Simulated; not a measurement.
# YSb: one candidate structure, part 2 of 3

Aim: relax YSb from this start, wurtzite type (P6_3mc, No. 186), and see where it ends.

DFT PBE, scalar-relativistic, plane waves, PAW.

### 3 Rough relaxation on the coarse mesh

Contents of input.yaml:

```yaml
crystal:
  lattice:
    - [4.4775008532, 0.0, 0.0]
    - [-2.2387504265, 3.8776294843, 0.0]
    - [0.0, 0.0, 7.1705632086]
  atoms:
    - { symbol: "Y", position: [0.3333333333, 0.6666666667, 0.0] }
    - { symbol: "Y", position: [0.6666666667, 0.3333333333, 0.5] }
    - { symbol: Sb, position: [0.3333333333, 0.6666666667, 0.3821] }
    - { symbol: Sb, position: [0.6666666667, 0.3333333333, 0.8821] }
basis:
  ecutwfc: 420
kpoints:
  mp_grid: { grid: [6, 6, 4] }
hamiltonian:
  xc: pbe
scf:
  occupations: { method: gaussian, width: 0.1 }
  lower_state_search: "off"
output:
  forces: true
  stress: true
  eigenvalues: true
relax:
  adjacent_minimum: "off"
  f_tol: 0.04
  max_steps: 70
  cell: { stress_tol: 0.4 }
```

Run with:

```
$ dft run input.yaml --threads 1 --pin off --max-ram 2560MiB --backend cpu --events-out ev --progress --plain --runs-dir out
```

Log:

```text
Warning: RAYON_NUM_THREADS=1 ignored (pool sized by the plan → 1); use --threads N
Engine: dft, x86_64-unknown-linux-gnu
Pseudopotentials: kind: paw
Pseudopotential: Y, paw, valence charge 11, recommended cutoff 420 eV (normal), Y.paw
Pseudopotential: Sb, paw, valence charge 15, recommended cutoff 420 eV (normal), Sb.paw
Functional definition: PBE
  parameter kappa = 0.804
  parameter beta = 0.06672455060314922
  exchange = pbe_x(kappa = kappa, mu = beta*pi^2/3)
  correlation = pbe_c(beta = beta)
Crystal: 4 atoms, lattice volume = 124.496 Å³
Basis set: ecut = 420 eV, 2429 PW (Γ), exchange–correlation on 60×60×96 points (8 copies of the dense FFT grid, shifted against one another)
Bands: 32, of which v1, the nominal top of the filled ones, is band 26 counted from 1 (25 counted from 0)
Symmetry: 12 space group operations
Space group: P63mc (ITA 186), of the structure as read, at distance tolerance 5.0e-5 Å
k-points: 21 of 144 (time reversal used)
Non-local potential: Y, projectors of the file, l = 0: 3, l = 1: 2, l = 2: 2, l = 3: 1
Non-local potential: Sb, projectors of the file, l = 0: 2, l = 1: 2, l = 2: 2, l = 3: 2
PAW form: soft (Blöchl's): semilocal exchange-correlation on the pseudo side does not see the compensation charge
PAW one-centre angular grid: Y, 590 points (default); XC on 64 Gauss nodes
PAW one-centre angular grid: Sb, 590 points (default); XC on 64 Gauss nodes
Initial density: superposition of atomic densities (neutral atoms: chi_scale 0, normalization atom), corrected by the library's trained network
Initial wavefunctions: pseudopotential atomic-orbital guess
Functional: x = pbe(κ = 0.804, μ = 0.2195149727645171), c = pbe(β = 0.06672455060314922)
SCF iter   1: F=—  HF=-20667.020308 eV  |F-HF|=—  |Δ(HF+E_count)|=         —  Δρ=1.77e-3  dr2=3.14e-3  ethr=1.77e-3  ⟨swp⟩=6.0  Hψ=2849  notcnv=0
preconditioner: auto → Resta (q_TF=auto, 2.359 Å⁻¹)  ε∞=6.1  [insulator: Δε(μ)=1.393 eV  Ē_g=5.897 eV  σ=0.100 eV  W_gap=1.00  n_scr=22 (ndim 8)  ℏωp=13.3 eV  f_vac=0.022  D(μ)=0.00/eV (n_scr^D=0)  ε∞_Penn≈6.1]
SCF iter   2: F=—  HF=-20667.021974 eV  |F-HF|=—  |Δ(HF+E_count)|=   1.67e-3  Δρ=9.73e-4  dr2=1.07e-3  ethr=6.04e-6  ⟨swp⟩=3.0  Hψ=1258  notcnv=0
SCF iter   3: F=—  HF=-20667.022322 eV  |F-HF|=—  |Δ(HF+E_count)|=   3.48e-4  Δρ=1.86e-4  dr2=6.68e-5  ethr=2.06e-6  ⟨swp⟩=2.8  Hψ=1135  notcnv=0
SCF iter   4: F=—  HF=-20667.022349 eV  |F-HF|=—  |Δ(HF+E_count)|=   2.72e-5  Δρ=7.65e-5  dr2=1.14e-5  ethr=1.28e-7  ⟨swp⟩=2.0  Hψ=1145  notcnv=0
SCF iter   5: F=—  HF=-20667.022355 eV  |F-HF|=—  |Δ(HF+E_count)|=   5.71e-6  Δρ=2.34e-5  dr2=8.94e-7  ethr=2.19e-8  ⟨swp⟩=2.0  Hψ=781  notcnv=0
SCF iter   6: F=-20667.022356 eV  HF=-20667.022356 eV  |F-HF|=9.13e-8  |Δ(HF+E_count)|=   9.72e-7  Δρ=7.03e-6  dr2=7.76e-8  ethr=1.92e-10  ⟨swp⟩=7.3  Hψ=2990  notcnv=0
SCF 1 converged in 6 iterations: F = -20667.022356 eV  dr2 = 7.76e-8
relax step   1: F+E_penalty+E_count = -20667.02235560 eV  Δ(F+E_penalty+E_count) = +0.000e0 eV  max|allowed force component| = 1.430e-1 eV/Å  Δτ_max = 0.0000 Å  P = +19.052 GPa  Ω = 124.496 Å³  (6 SCF iters, dr2 threshold 1.00e-7 eV, accepted)
Crystal: 4 atoms, lattice volume = 142.030 Å³
Basis set: ecut = 420 eV, 2791 PW (Γ), exchange–correlation on 60×60×96 points (8 copies of the dense FFT grid, shifted against one another)
Initial density: handed on by an earlier stage of this run
Initial wavefunctions: those handed on with the density
iter 1 solved again at ethr=1.56e-4 eV; its pass at ethr=3.10e-3 eV (dr2=8.11e-2 eV) is discarded
SCF iter   1: F=—  HF=-20668.500707 eV  |F-HF|=—  |Δ(HF+E_count)|=         —  Δρ=5.19e-3  dr2=8.08e-2  ethr=1.56e-4  ⟨swp⟩=1.0  Hψ=3894  notcnv=0
preconditioner: auto → Resta (q_TF=auto, 2.308 Å⁻¹)  ε∞=5.8  [insulator: Δε(μ)=1.671 eV  Ē_g=5.695 eV  σ=0.100 eV  W_gap=1.00  n_scr=34 (ndim 8)  ℏωp=12.5 eV  f_vac=0.059  D(μ)=0.00/eV (n_scr^D=0)  ε∞_Penn≈5.8]
SCF iter   2: F=—  HF=-20668.483789 eV  |F-HF|=—  |Δ(HF+E_count)|=   1.69e-2  Δρ=2.73e-3  dr2=2.07e-2  ethr=1.55e-4  ⟨swp⟩=2.0  Hψ=795  notcnv=0
SCF iter   3: F=—  HF=-20668.482152 eV  |F-HF|=—  |Δ(HF+E_count)|=   1.64e-3  Δρ=8.53e-4  dr2=2.35e-3  ethr=3.99e-5  ⟨swp⟩=2.0  Hψ=800  notcnv=0
SCF iter   4: F=—  HF=-20668.483261 eV  |F-HF|=—  |Δ(HF+E_count)|=   1.11e-3  Δρ=3.22e-4  dr2=2.81e-4  ethr=4.51e-6  ⟨swp⟩=2.1  Hψ=854  notcnv=0
SCF iter   5: F=—  HF=-20668.483515 eV  |F-HF|=—  |Δ(HF+E_count)|=   2.53e-4  Δρ=9.61e-5  dr2=1.97e-5  ethr=5.41e-7  ⟨swp⟩=2.0  Hψ=1176  notcnv=0
SCF iter   6: F=—  HF=-20668.483561 eV  |F-HF|=—  |Δ(HF+E_count)|=   4.61e-5  Δρ=2.91e-5  dr2=2.15e-6  ethr=3.80e-8  ⟨swp⟩=2.0  Hψ=840  notcnv=0
SCF iter   7: F=-20668.483566 eV  HF=-20668.483566 eV  |F-HF|=7.41e-8  |Δ(HF+E_count)|=   4.82e-6  Δρ=5.89e-6  dr2=6.07e-8  ethr=7.69e-10  ⟨swp⟩=7.9  Hψ=2941  notcnv=0
SCF 2 converged in 7 iterations: F = -20668.483566 eV  dr2 = 6.07e-8
relax step   2: F+E_penalty+E_count = -20668.48356570 eV  Δ(F+E_penalty+E_count) = -1.461e0 eV  max|allowed force component| = 1.157e-1 eV/Å  Δτ_max = 0.0120 Å  P = +8.078 GPa  Ω = 142.030 Å³  energy of the carried Pulay correction = -1.738e-3 eV  (7 SCF iters, dr2 threshold 4.00e-7 eV, accepted)
Crystal: 4 atoms, lattice volume = 156.208 Å³
Basis set: ecut = 420 eV, 3019 PW (Γ), exchange–correlation on 60×60×96 points (8 copies of the dense FFT grid, shifted against one another)
iter 1 solved again at ethr=9.03e-5 eV; its pass at ethr=3.10e-3 eV (dr2=4.69e-2 eV) is discarded
SCF iter   1: F=—  HF=-20669.031068 eV  |F-HF|=—  |Δ(HF+E_count)|=         —  Δρ=4.74e-3  dr2=4.81e-2  ethr=9.03e-5  ⟨swp⟩=1.7  Hψ=3974  notcnv=0
preconditioner: auto → Resta (q_TF=auto, 2.271 Å⁻¹)  ε∞=5.8  [insulator: Δε(μ)=1.755 eV  Ē_g=5.441 eV  σ=0.100 eV  W_gap=1.00  n_scr=34 (ndim 8)  ℏωp=11.9 eV  f_vac=0.079  D(μ)=0.00/eV (n_scr^D=0)  ε∞_Penn≈5.8]
SCF iter   2: F=—  HF=-20669.024567 eV  |F-HF|=—  |Δ(HF+E_count)|=   6.50e-3  Δρ=2.62e-3  dr2=1.39e-2  ethr=9.03e-5  ⟨swp⟩=2.0  Hψ=795  notcnv=0
SCF iter   3: F=—  HF=-20669.025482 eV  |F-HF|=—  |Δ(HF+E_count)|=   9.15e-4  Δρ=6.63e-4  dr2=1.58e-3  ethr=2.68e-5  ⟨swp⟩=2.0  Hψ=798  notcnv=0
SCF iter   4: F=—  HF=-20669.026419 eV  |F-HF|=—  |Δ(HF+E_count)|=   9.37e-4  Δρ=2.60e-4  dr2=1.80e-4  ethr=3.04e-6  ⟨swp⟩=2.0  Hψ=840  notcnv=0
SCF iter   5: F=—  HF=-20669.026511 eV  |F-HF|=—  |Δ(HF+E_count)|=   9.20e-5  Δρ=8.99e-5  dr2=2.07e-5  ethr=3.47e-7  ⟨swp⟩=2.0  Hψ=1176  notcnv=0
SCF iter   6: F=—  HF=-20669.026558 eV  |F-HF|=—  |Δ(HF+E_count)|=   4.73e-5  Δρ=2.56e-5  dr2=2.06e-6  ethr=3.98e-8  ⟨swp⟩=2.0  Hψ=840  notcnv=0
SCF iter   7: F=-20669.026563 eV  HF=-20669.026563 eV  |F-HF|=8.47e-8  |Δ(HF+E_count)|=   5.20e-6  Δρ=9.11e-6  dr2=1.44e-7  ethr=7.69e-10  ⟨swp⟩=7.9  Hψ=2940  notcnv=0
SCF 3 converged in 7 iterations: F = -20669.026563 eV  dr2 = 1.44e-7
relax step   3: F+E_penalty+E_count = -20669.02656326 eV  Δ(F+E_penalty+E_count) = -5.430e-1 eV  max|allowed force component| = 1.333e-1 eV/Å  Δτ_max = 0.0436 Å  P = +2.184 GPa  Ω = 156.208 Å³  energy of the carried Pulay correction = -2.985e-3 eV  (7 SCF iters, dr2 threshold 4.00e-7 eV, accepted)
[... from here on, the SCF cycles and remarks between the steps are left out ...]
relax step   4: F+E_penalty+E_count = -20669.29405022 eV  Δ(F+E_penalty+E_count) = -2.675e-1 eV  max|allowed force component| = 2.461e-1 eV/Å  Δτ_max = 0.1006 Å  P = -1.101 GPa  Ω = 162.040 Å³  energy of the carried Pulay correction = -3.463e-3 eV  (7 SCF iters, dr2 threshold 4.00e-7 eV, accepted)
relax step   5: F+E_penalty+E_count = -20669.54687031 eV  Δ(F+E_penalty+E_count) = -2.528e-1 eV  max|allowed force component| = 3.829e-1 eV/Å  Δτ_max = 0.0817 Å  P = -2.020 GPa  Ω = 159.396 Å³  energy of the carried Pulay correction = -3.249e-3 eV  (7 SCF iters, dr2 threshold 4.00e-7 eV, accepted)
relax step   6: F+E_penalty+E_count = -20669.82860842 eV  Δ(F+E_penalty+E_count) = -2.817e-1 eV  max|allowed force component| = 4.114e-1 eV/Å  Δτ_max = 0.0925 Å  P = -2.909 GPa  Ω = 156.923 Å³  energy of the carried Pulay correction = -3.045e-3 eV  (7 SCF iters, dr2 threshold 4.00e-7 eV, accepted)
relax step   7: F+E_penalty+E_count = -20670.01122017 eV  Δ(F+E_penalty+E_count) = -1.826e-1 eV  max|allowed force component| = 7.759e-3 eV/Å  Δτ_max = 0.0911 Å  P = +1.186 GPa  Ω = 143.283 Å³  energy of the carried Pulay correction = -1.853e-3 eV  (7 SCF iters, dr2 threshold 4.00e-7 eV, accepted)
relax step   8: F+E_penalty+E_count = -20670.02460843 eV  Δ(F+E_penalty+E_count) = -1.339e-2 eV  max|allowed force component| = 3.152e-3 eV/Å  Δτ_max = 0.0008 Å  P = +0.092 GPa  Ω = 146.150 Å³  energy of the carried Pulay correction = -2.114e-3 eV  (6 SCF iters, dr2 threshold 4.00e-7 eV, accepted)
relax step   9: F+E_penalty+E_count = -20670.06972581 eV  Δ(F+E_penalty+E_count) = -4.512e-2 eV  max|allowed force component| = 3.158e-3 eV/Å  Δτ_max = 0.0000 Å  P = +0.674 GPa  Ω = 146.150 Å³  stress off target by 8.56e-1 GPa  SCF on the basis re-selected at this cell (its energy is not comparable with the rows above)  (6 SCF iters)
relax step  10: F+E_penalty+E_count = -20670.07497208 eV  Δ(F+E_penalty+E_count) = -5.246e-3 eV  max|allowed force component| = 5.651e-4 eV/Å  Δτ_max = 0.0004 Å  P = +0.113 GPa  Ω = 147.985 Å³  energy of the carried Pulay correction = -1.596e-4 eV  (5 SCF iters, dr2 threshold 4.00e-7 eV, accepted)
iter 1 solved again at ethr=6.14e-7 eV; its pass at ethr=3.10e-3 eV (dr2=3.19e-4 eV) is discarded
SCF iter   1: F=—  HF=-20670.075132 eV  |F-HF|=—  |Δ(HF+E_count)|=         —  Δρ=1.28e-5  dr2=3.83e-7  ethr=6.14e-7  ⟨swp⟩=3.0  Hψ=4265  notcnv=0
eigensolver tolerance schedule: the retry pair's looser diagonalisation over-reported the residual by 833.04 of it (diagonalisation noise at 0.20 of the residual, at the tolerance the schedule requests for it); recorded, not acted on — ethr = c·dr2/N_el stays at c = 1.0e-1
preconditioner: auto → Resta (q_TF=auto, 2.292 Å⁻¹)  ε∞=5.7  [insulator: Δε(μ)=0.228 eV  Ē_g=5.651 eV  σ=0.100 eV  W_gap=0.57  n_scr=22 (ndim 8)  ℏωp=12.2 eV  f_vac=0.095  D(μ)=0.24/eV (n_scr^D=0)  ε∞_Penn≈5.7]
SCF iter   2: F=—  HF=-20670.075116 eV  |F-HF|=—  |Δ(HF+E_count)|=   1.60e-5  Δρ=7.98e-6  dr2=1.88e-7  ethr=7.36e-10  ⟨swp⟩=2.4  Hψ=1201  notcnv=0
SCF iter   3: F=—  HF=-20670.075117 eV  |F-HF|=—  |Δ(HF+E_count)|=   5.90e-7  Δρ=3.56e-6  dr2=5.59e-8  ethr=3.61e-10  ⟨swp⟩=2.0  Hψ=832  notcnv=0
SCF iter   4: F=—  HF=-20670.075117 eV  |F-HF|=—  |Δ(HF+E_count)|=   8.91e-8  Δρ=1.40e-6  dr2=5.38e-9  ethr=1.07e-10  ⟨swp⟩=2.0  Hψ=841  notcnv=0
SCF iter   5: F=-20670.075117 eV  HF=-20670.075117 eV  |F-HF|=1.46e-11  |Δ(HF+E_count)|=   9.12e-9  Δρ=2.88e-7  dr2=1.53e-10  ethr=4.92e-12  ⟨swp⟩=5.9  Hψ=2523  notcnv=0
SCF 11 converged in 5 iterations: F = -20670.075117 eV  dr2 = 1.53e-10
relax step  11: F+E_penalty+E_count = -20670.07511674 eV  Δ(F+E_penalty+E_count) = -1.447e-4 eV  max|allowed force component| = 5.667e-4 eV/Å  Δτ_max = 0.0000 Å  P = +0.112 GPa  Ω = 147.985 Å³  stress off target by 1.64e-1 GPa  SCF on the basis re-selected at this cell (its energy is not comparable with the rows above)  (5 SCF iters)
basis re-selected at this cell: Δ(F+E_penalty+E_count) = -1.447e-4 eV, ΔP = -0.001 GPa vs the last step (what re-selecting the basis moved, of the pressure what is left beyond the Pulay correction that the steps carried, after the strain that the cell walked since its last selection, with what the two solves' SCF thresholds leave and, on support functions, any second-order correction that the steps lacked; it is no measure of the basis error at this ecutwfc). This SCF's stress stands 1.64e-1 GPa from its target on what of the cell is left free (relax.cell.stress_tol is 4.00e-1 GPa) and its largest allowed force component is 5.67e-4 eV/Å (relax.f_tol is 4.00e-2 eV/Å): within both
SCF converged after 5 iterations
Free energy (F): -20670.075117 eV
Harris-Foulkes:  -20670.075117 eV  (|F-HF|=1.46e-11)
Internal energy: -20670.073924 eV  (E = F + TS)
E sigma→0 (E₀):  -20670.074520 eV
Entropy (-TS):   -0.001193 eV (-0.298 meV/atom)
Fermi energy:    7.395779 eV
--- Per-component energies (eV) ---
  E_band       = -680.922376
  E_kinetic    = 1024.845179
  E_local      = -5378.792642  (includes V_loc(G=0)·N_el)
  E_nonlocal   = 826.180882
  E_hartree    = 2270.025054
  E_xc         = -624.032085
  E_vxc        = -591.412073  (∫ρ·V_xc dr)
  E_paw        = -14804.832082  (= ΣΔE_a)
  E_vpaw       = -1101.794070  (= ΣTr[D̂ρ^β])
  E_aug_tail   = 0.000003  (compensation charges beyond the density's cutoff)
  E_ewald      = -3983.468232
  E_smearing   = -0.001193  (= −TS)
  E_closure    = 0.000000  (closes the sum)
  Σ components = -20670.075117   (vs F -20670.075117, Δ=0.00e0)
--- Forces (eV/Å), atoms counted from 1 ---
  atom   1  Y      0.00000000     0.00000000    -0.00056678
  atom   2  Y     -0.00000000    -0.00000000    -0.00056678
  atom   3  Sb     0.00000000     0.00000000     0.00056670
  atom   4  Sb    -0.00000000    -0.00000000     0.00056670
  max |Σ_I F_I| component: 1.59e-7 eV/Å
--- Stress (GPa, compression-positive) ---
        0.163803       0.000000      -0.000000
        0.000000       0.163803       0.000000
       -0.000000       0.000000       0.007832
  P = ⅓ Tr σ = 0.1118 GPa (1.118 kbar)
--- Band table (eV; the first three rows and the last of 21) ---
  k-point 0: bands = ["-35.7437", "-35.7384", "-20.5150", "-20.5128", "-20.5013", "-20.5013", "-20.5009", "-20.5009", "-20.4830", "-20.4830", "-20.4780", "-20.4780", "-15.7585", "-15.7585", "-15.7306", "-15.7306", "-15.7227", "-15.6533", "-2.0072", "-0.9922", "5.0000", "5.3998", "5.3998", "5.8562", "5.8562", "8.0615", "8.2567", "8.2567", "8.8364", "10.0093", "10.0093", "10.1230"]
  k-point 1: bands = ["-35.7429", "-35.7391", "-20.5183", "-20.5167", "-20.5014", "-20.5014", "-20.5012", "-20.5012", "-20.4821", "-20.4821", "-20.4786", "-20.4786", "-15.7541", "-15.7541", "-15.7343", "-15.7343", "-15.7076", "-15.6586", "-1.7985", "-1.0445", "4.7233", "5.3782", "5.3782", "5.6612", "5.6612", "6.3601", "8.7594", "8.7594", "9.2200", "10.1665", "10.1665", "10.5266"]
  k-point 2: bands = ["-35.7409", "-35.7409", "-20.5212", "-20.5212", "-20.5015", "-20.5015", "-20.5015", "-20.5015", "-20.4803", "-20.4803", "-20.4803", "-20.4803", "-15.7439", "-15.7439", "-15.7439", "-15.7439", "-15.6782", "-15.6782", "-1.3441", "-1.3441", "4.9502", "4.9502", "5.4278", "5.4278", "5.4278", "5.4278", "9.7336", "9.7336", "9.7336", "9.7336", "9.8439", "9.8439"]
  k-point 20: bands = ["-35.7406", "-35.7406", "-20.5239", "-20.5239", "-20.4984", "-20.4984", "-20.4950", "-20.4950", "-20.4810", "-20.4810", "-20.4806", "-20.4806", "-15.7802", "-15.7802", "-15.7556", "-15.7556", "-15.6578", "-15.6578", "-0.9805", "-0.9805", "3.9940", "3.9940", "5.4452", "5.4452", "6.1158", "6.1158", "8.5203", "8.5203", "9.9763", "9.9763", "10.0443", "10.0443"]
--- Relaxed structure (9 steps of the walk, 9 accepted, 2 SCFs on fresh bases) ---
  F+E_penalty+E_count = -20670.07511674 eV   max|allowed force component| = 5.667e-4 eV/Å   (the final SCF, on the basis selected at the relaxed cell)
  cell:  # Å, volume = 147.9849 Å³
    - [5.278129242976014, -6.805883949344708e-11, 9.592274272279217e-19]
    - [-2.6390646214290667, 4.5709940089087855, 4.2164266971139874e-18]
    - [1.5361696456137002e-18, 8.683979408389234e-18, 6.133761318023199]
  atoms:
    - { symbol: Y, position: [0.3333333333333333, 0.6666666666666666, -0.05893796971995795] }
    - { symbol: Y, position: [0.6666666666666666, 0.3333333333333333, 0.441062030280042] }
    - { symbol: Sb, position: [0.33333333333333326, 0.6666666666666666, 0.44103796971995807] }
    - { symbol: Sb, position: [0.6666666666666666, 0.3333333333333333, 0.9410379697199577] }
```

Run time: 67 s. Hardware: 1 thread of Intel Xeon Platinum 8488C (Sapphire Rapids), shared host; peak memory 0.47 GiB.

Step by step:

```
step  E - E(step 1) (eV/cell)  largest force component (eV/Å)  pressure (GPa)  volume (Å³)
   1                   0.0000                          0.1430           19.05       124.50
   2                  -1.4612                          0.1157            8.08       142.03
   3                  -2.0042                          0.1333            2.18       156.21
   4                  -2.2717                          0.2461           -1.10       162.04
   5                  -2.5245                          0.3829           -2.02       159.40
   6                  -2.8063                          0.4114           -2.91       156.92
   7                  -2.9889                          0.0078            1.19       143.28
   8                  -3.0023                          0.0032            0.09       146.15
   9                  -3.0474                          0.0032            0.67       146.15
  10                  -3.0526                          0.0006            0.11       147.98
  11                  -3.0528                          0.0006            0.11       147.98
```

Step 1 is the start. Steps 9, 11 each repeat the geometry before them on a plane-wave basis chosen anew, so the energy can jump there without any move.

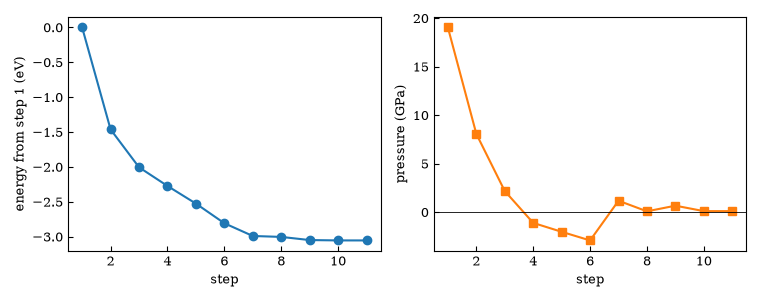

Energy and pressure along the relaxation.

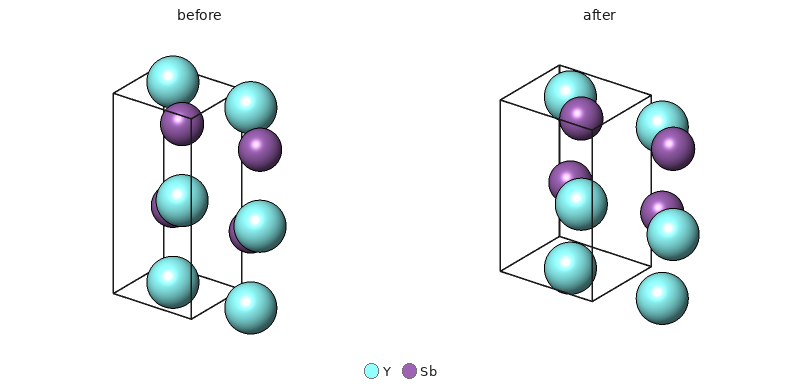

Before and after, at one scale.

|  | before | after | change |
| --- | --- | --- | --- |
| a (Å) | 4.478 | 5.278 | +17.9 % |
| b (Å) | 4.478 | 5.278 | +17.9 % |
| c (Å) | 7.171 | 6.134 | -14.5 % |
| volume (Å³/atom) | 31.12 | 37.00 | +18.9 % |
| shortest distance (Å) | 2.720 | 3.047 | +12.0 % |
| space group (0.01 Å) | P6_3mc | P6_3/mmc | changed |

[end of part 2 of 3]
